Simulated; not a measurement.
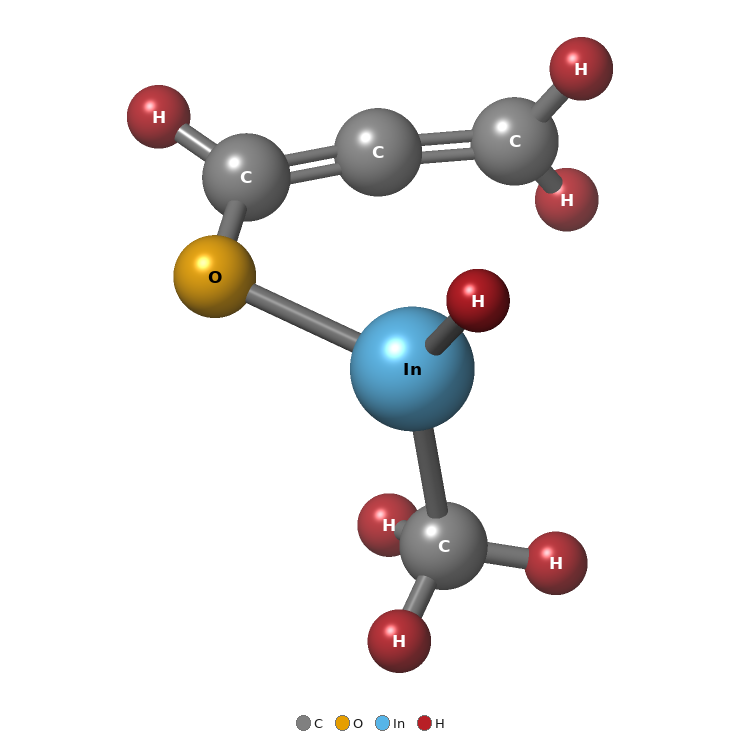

The structure as it stands in the input.

The calculation was set up as follows.

```yaml
crystal:
  periodic: [false, false, false]
  atoms:
    - {symbol: C, position_ang: [1.146698, -1.632309, -0.407977]}
    - {symbol: C, position_ang: [0.042532, -1.606758, 0.303276]}
    - {symbol: C, position_ang: [-1.125082, -1.420558, 0.894025]}
    - {symbol: O, position_ang: [-1.900284, -0.383588, 0.611859]}
    - {symbol: In, position_ang: [-0.769219, 0.706178, -0.792170]}
    - {symbol: C, position_ang: [0.382542, 2.170250, 0.243036]}
    - {symbol: H, position_ang: [2.072154, -1.174778, -0.056588]}
    - {symbol: H, position_ang: [1.209307, -2.161823, -1.359200]}
    - {symbol: H, position_ang: [-1.486588, -2.122487, 1.647055]}
    - {symbol: H, position_ang: [-1.305958, 0.355606, -2.374583]}
    - {symbol: H, position_ang: [0.620429, 1.783459, 1.233778]}
    - {symbol: H, position_ang: [1.304607, 2.394727, -0.293585]}
    - {symbol: H, position_ang: [-0.191157, 3.092072, 0.351074]}
basis:
  gaussian: {orbitals: def2-SVP}
hamiltonian: {xc: {name: BLYP}}
md: {timestep: 1 fs, n_steps: 20, ensemble: nve, temperature: 1500, initial_velocities: maxwell_boltzmann, seed: 211}
```

Command:

```sh
dft run in.yaml --threads 2 --pin off --events-out ev --progress --plain --max-ram 32768MiB --backend cpu
```

Output (its end):

```
mean field -11471.40990251 eV, -421.5665383162 hartree, gradient 2.0e-5 eV, S^2 0.000000; 1 other end points of the search recorded, 0 dependent functions left out
the calculation of the forces begins
reference -11471.41030038 eV, -421.5665529380 hartree; 30, 30 occupied and 101, 101 virtual orbitals, 1497 factors
md step    20: t =    20.00 fs  T =   878.2 K  F+E_penalty+E_count = -11471.40990251 eV  E_kin = 1.248704 eV  conserved = -11470.16119852 eV  (35 SCF iters)
Total energy: -11471.41030038 eV, -421.5665529380 hartree
Atom 0 at     1.342295    -1.784798    -0.263406 Å, force    -3.488477     2.067590     2.723205 eV/Å
Atom 1 at     0.029678    -1.716348     0.168654 Å, force     1.032730    -0.284973    -0.067174 eV/Å
Atom 2 at    -1.084507    -1.407927     0.898463 Å, force    -0.017478    -1.188916     2.141569 eV/Å
Atom 3 at    -1.898090    -0.356796     0.773617 Å, force     0.263857    -0.221831    -0.996611 eV/Å
Atom 4 at    -0.819250     0.720021    -0.854203 Å, force     0.626172     0.917384     1.304078 eV/Å
Atom 5 at     0.559462     2.276961     0.492409 Å, force     1.202132    -2.417149    -3.150992 eV/Å
Atom 6 at     2.050076    -1.074926     0.173913 Å, force     0.528565     0.108269     0.237268 eV/Å
Atom 7 at     1.725158    -2.499590    -0.899394 Å, force     0.856813    -1.876693    -2.192875 eV/Å
Atom 8 at    -1.407199    -2.127994     1.858414 Å, force     0.957930     1.337623    -2.115435 eV/Å
Atom 9 at    -1.425447     0.348108    -2.443131 Å, force    -0.022278     0.016518    -0.058651 eV/Å
Atom 10 at     0.818054     1.645840     1.331207 Å, force     0.278397    -0.313080     0.563056 eV/Å
Atom 11 at     1.425129     2.496067    -0.235075 Å, force    -0.967034    -0.040630     1.130833 eV/Å
Atom 12 at    -0.068062     3.078064     0.717635 Å, force    -1.251331     1.895888     0.481730 eV/Å
Dipole moment:     0.367845     0.340822    -0.247561 e Å
```

Self-consistency was reached.

Cost: the calculation behind this (13 atoms in its input) needed 59 s (wall time) on 2 threads of AMD EPYC 7R13. The host was shared, so the time is rough. The program was a development build.
